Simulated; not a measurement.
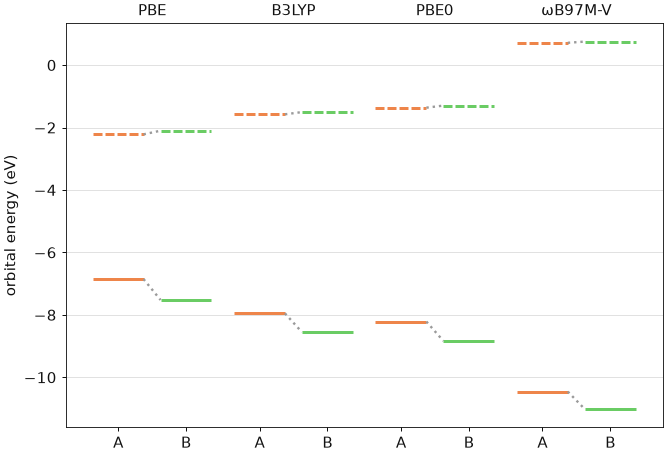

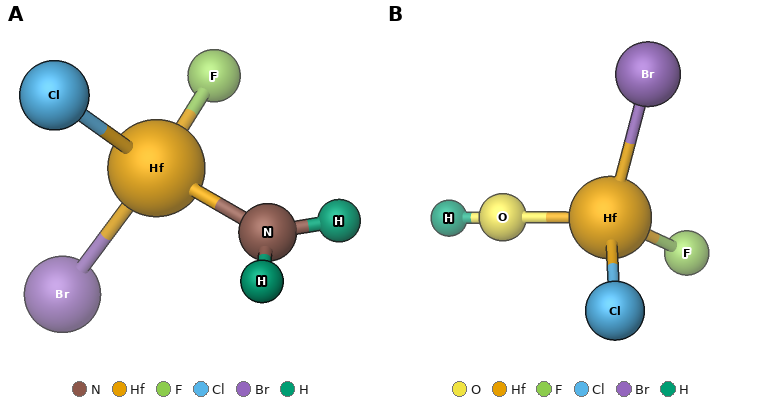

One change: A, HfNH₂BrClF (SMILES [NH2][Hf@]([F])([Cl])[Br]), becomes B, HfHOBrClF (SMILES [OH][Hf@]([F])([Cl])[Br]). NH₂ on Hf is replaced by OH. HOMO (solid) and LUMO (dashed) computed in def2-TZVPP at PBE0-D4/def2-TZVP geometries, both minima by their frequencies, gas phase. Empty levels above zero depend strongly on the basis.

### What does the change do to HOMO and LUMO?

PBE: the HOMO falls by 0.67 eV, the LUMO rises by 0.12 eV, and the separation goes from 4.64 to 5.42 eV. B3LYP: the HOMO falls by 0.60 eV, the LUMO rises by 0.07 eV, and the separation goes from 6.37 to 7.05 eV. PBE0: the HOMO falls by 0.62 eV, the LUMO rises by 0.07 eV, and the separation goes from 6.85 to 7.54 eV. ωB97M-V: the HOMO falls by 0.56 eV, the LUMO rises by 0.04 eV, and the separation goes from 11.17 to 11.77 eV.

### Do the functionals agree on the effect?

They agree on the direction for both levels; the HOMO shift lies between −0.67 and −0.56 eV and the LUMO shift between 0.04 and 0.12 eV, while the separations themselves differ by up to 6.5 eV between functionals.

Known limits of this run: core potentials past krypton; spin-orbit coupling is left out, and with Hf it can shift these values.
